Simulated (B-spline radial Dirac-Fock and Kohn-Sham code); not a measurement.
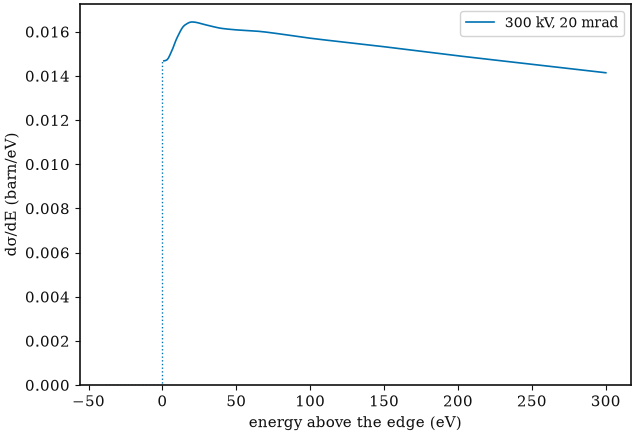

Fig. 1. Energy-differential cross section of an inner-shell edge in electron energy loss, for the beam voltage and collection angle in the key. System: the curium atom, M2 (3p1/2) edge at 5937.0 eV. Level of theory: the first Born approximation on oscillator strengths in a Dirac–Hartree–Slater potential with a Latter tail, continuum alone (no white lines or fine structure); calculated with a B-spline radial atomic code.

What can be read from it?

The spectrum shows a delayed maximum about 20 eV above the edge: 0.015 b/eV just above threshold, 0.016 b/eV at most and 0.014 b/eV 300 eV higher, for 300 kV, 20 mrad. Integrated over the first 100 eV that is 1.60 b.
